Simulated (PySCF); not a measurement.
C₃H₁₁F₂NSi₂

Input

```
{"job": {"kind": "nmr", "xc": "PBE0", "basis": "pcSseg-1"}, "charge": 0, "multiplicity": 1}
C     -2.953745     0.348113     0.661688
C     -1.727152    -0.380104     0.123747
C     -0.488905     0.509012     0.123857
Si     1.041237    -0.342277    -0.618796
N      1.406490    -1.680020     0.409368
Si     2.908940     0.976269    -0.517080
F      4.147644     0.169070    -1.152637
F      2.789731     2.175323    -1.580261
H     -3.821656    -0.308066     0.665815
H     -3.180599     1.215669     0.045197
H     -2.776169     0.689664     1.679568
H     -1.537990    -1.263764     0.736959
H     -1.929439    -0.723569    -0.893080
H     -0.713625     1.417154    -0.438720
H     -0.284980     0.824671     1.148788
H      0.676712    -0.725728    -2.007263
H      2.265754    -2.189985     0.281015
H      0.673142    -2.316897     0.675796
H      3.494806     1.614714     0.648576
```

Command:

```sh
OMP_NUM_THREADS=1 python probes_run.py task.json out
```

Geometry: GFN2-xTB.

All numbers below come from PBE0/pcSseg-1, SCF density, gas phase, non-relativistic in PySCF 2.14.0.

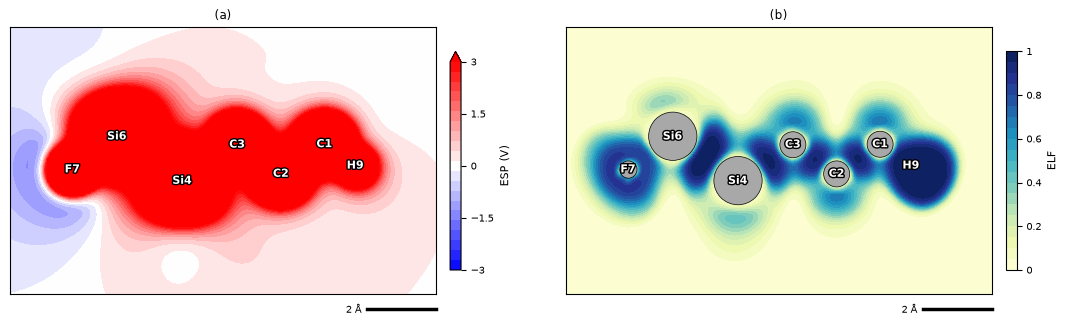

Figure 1. (a) electrostatic potential; (b) ELF on the plane of atoms C1, C2 and C3. Grey discs cover the atomic cores in the ELF map.

Q: What does the map show?

A:
- Atoms in the plane: C, Si, F and H.
- C–C (1.52 Å): the ELF peaks at about 0.95 between the atoms; a shared electron pair.
- Si–F (1.61 Å): the ELF peaks at about 0.85 in the valence shell of F, 0.6 Å from its nucleus, and is about 0.50 at the midpoint.
- C–Si (1.90 Å): the ELF peaks at about 0.95 between the atoms, as expected for localised, covalent bonding.
- Si–Si (2.29 Å): the ELF peaks at about 1 between the atoms, as expected for localised, covalent bonding.
- C–H (1.09 Å): the ELF climbs to about 1 towards the hydrogen, as it does in any bond to H; a covalent bond by its length.
- The ELF also peaks beside F7, away from the bonds: lone-pair regions.
- In this plane, outside the dense part of the molecule, the potential is most negative (−1.3 V) near F7.

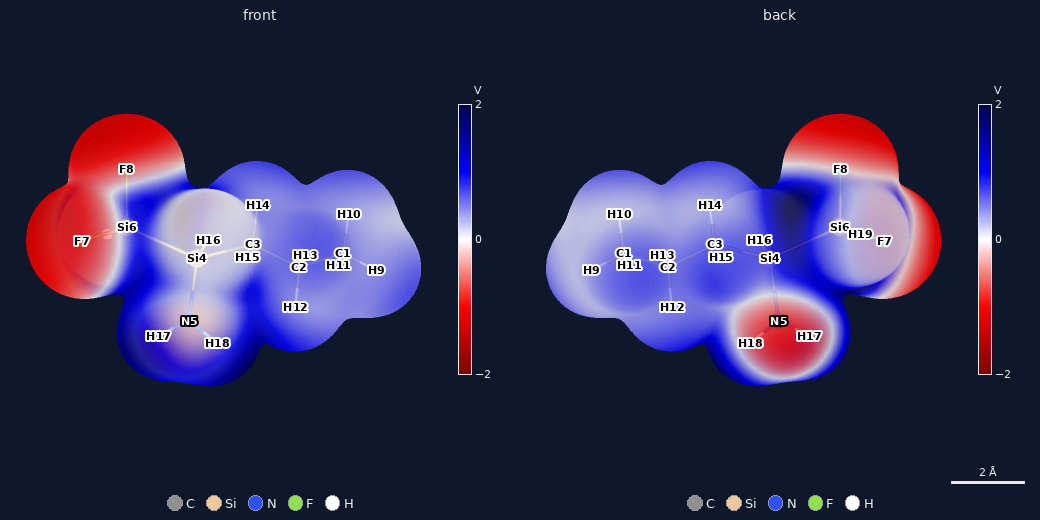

Figure 2. The molecular electrostatic potential painted on the density surface at 0.002 e/bohr³, seen from the front and from behind; the colour scale runs from red (negative) to blue (positive).

Q: Describe the electrostatic potential map.

A: The most negative region (about −1.2 V) lies over F7 and F8, the most positive (about +1.9 V) over Si6 and H18.

Q: What dipole moment does the calculation give?

A: Its dipole moment is 3.64 D.

Timing: the PBE0/pcSseg-1 NMR shielding run behind this (19 atoms in its input) took 72 s of wall time on one thread of Arm Neoverse N1, with a peak memory of 0.92 GiB. The host was shared with other jobs, which can slow a run.
